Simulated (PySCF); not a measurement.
## Electronic structure of CH5ClOSi (SMILES O[SiH2]CCl) in real space

```xyz
9

O     1.6999    0.7120    0.2566
Si    0.6700   -0.5828    0.1077
C    -1.0252    0.0590   -0.4344
Cl   -1.5083    1.3320    0.7455
H     1.3029    1.4683    0.7040
H     1.2359   -1.4901   -0.9284
H     0.4809   -1.3231    1.3911
H    -1.8088   -0.7130   -0.4358
H    -0.9977    0.5304   -1.4278
```

Geometry: PBE0-D3(BJ)/def2-SVP.

These are results of PBE0/def2-SVPD, SCF density, gas phase in PySCF, not measurements.

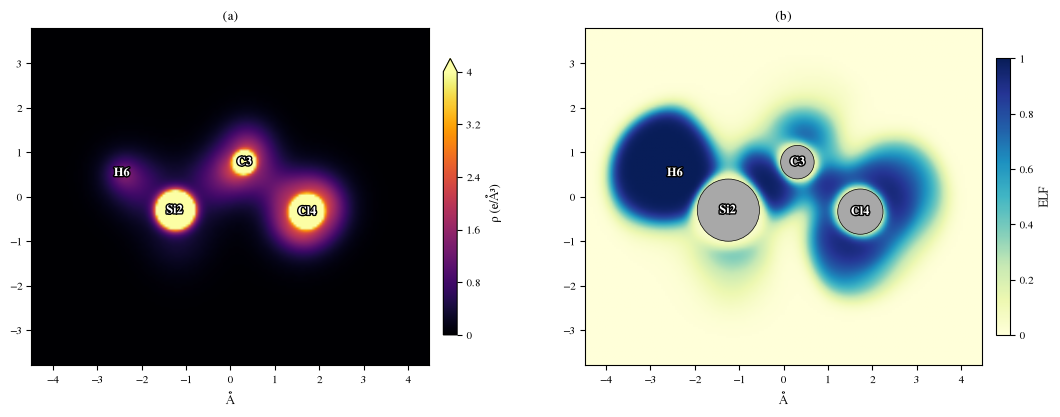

Figure 1. (a) total electron density; (b) ELF on the plane of atoms Si2, C3 and Cl4. Grey discs cover the atomic cores in the ELF map.

**Read the bonding off the picture.**

The section cuts through Si, C, Cl and H sites.
C–Cl (1.80 Å): the density is about 1.2 e/Å³ at the midpoint; the ELF peaks at about 0.90 between the atoms: a shared electron pair.
C–Si (1.89 Å): ρ is about 0.96 e/Å³ halfway; the ELF peaks at about 1 between the atoms; a shared electron pair.
Si–H (1.49 Å): ρ is about 0.79 e/Å³ halfway; the ELF climbs to about 1 towards the hydrogen, as it does in any bond to H.
The ELF also peaks beside Cl4, away from the bonds: lone-pair regions.

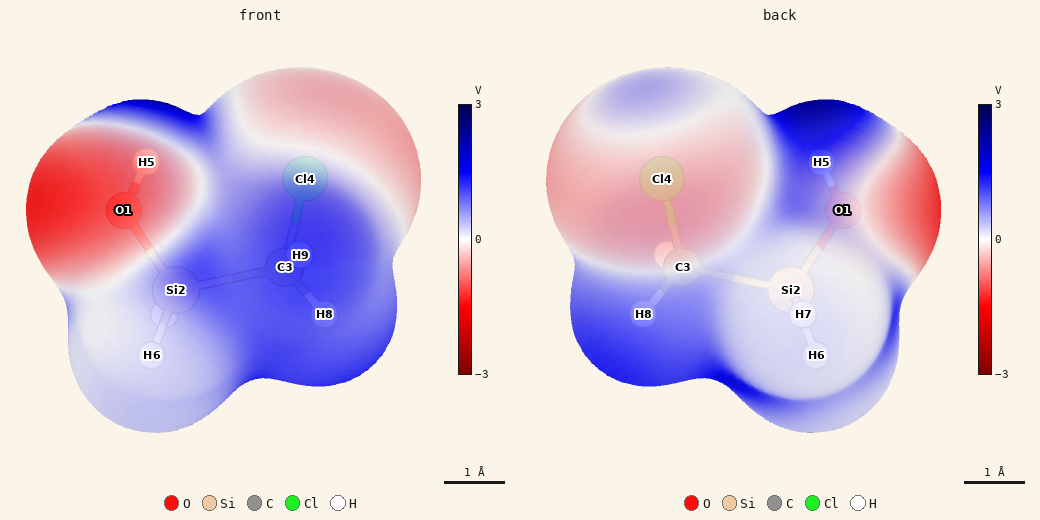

Figure 2. The molecular electrostatic potential painted on the density surface at 0.002 e/bohr³, seen from the front and from behind; red is negative and blue positive.

**Which sites attract a positive test charge, and which a negative one?**

A positive charge is drawn to the negative regions and a negative charge to the positive ones. The most negative region (about −1.3 V, or −30 kcal/mol for a unit charge) lies over O1, the most positive (about +2.2 V, or +51 kcal/mol for a unit charge) over H5. Cl4 shows a σ-hole: about +0.5 V, or +12 kcal/mol for a unit charge at the tip opposite its bond, against about 0.0 V on its flanks. O1 is a likely acceptor of a hydrogen bond.

**What dipole moment does the calculation give?**

Its dipole moment is 1.39 D.

Run time: the TDDFT PBE0/def2-SVPD run behind this (9 atoms in its input) took 11 s of wall time on one thread of AMD EPYC 7R43, with a peak memory of 0.58 GiB. The host was shared with other jobs.
